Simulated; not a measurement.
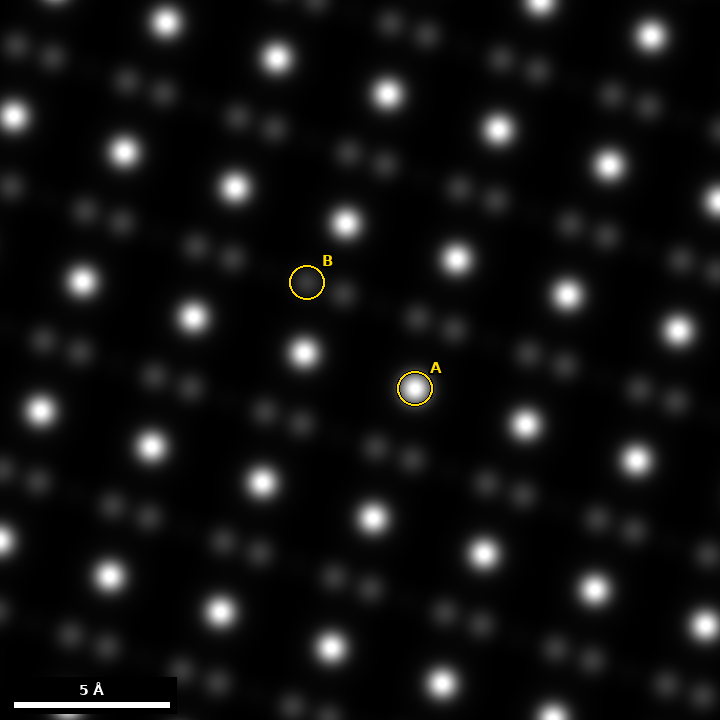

HAADF-like image of FrBr$_{2}$F (P4/mmm, No. 123) along [101]. The image is simulated as a sum over atoms of Z^1.7, blurred by a 0.77 Å probe (no channelling). The probe carries 25 % of its weight in a tail 2.5 times as wide. Structure: the geometry relaxed at fixed volume with the program, DFT PBEsol, scalar-relativistic, plane waves, PAW; the starting structure was generated, so it need not be a known form of this composition.

```
CELL_PARAMETERS angstrom
4.37999 0.00000 0.00000
0.00000 4.37999 0.00000
0.00000 0.00000 7.23661
ATOMIC_POSITIONS crystal
Br 0.50000 0.50000 0.33564
Br 0.50000 0.50000 0.66436
Fr 0.00000 0.00000 0.00000
F 0.50000 0.50000 0.00000
```

Q: What lies under each ring?

A: Fr (1 Fr per 8.46 Å along the beam; the brightest kind). B: Br (1 Br per 8.46 Å along the beam; about 20 % of the brightest peak). Brightness is counted from the darkest point of the image.

Run time: a run of the PBEsol fixed-volume relaxation behind this (4 atoms in its input) took 7.5 s of wall time on 4 threads of Intel Xeon Platinum 8559C (Emerald Rapids), with a peak memory of 0.88 GiB. The host was shared, so the time is rough. The program was a development build.
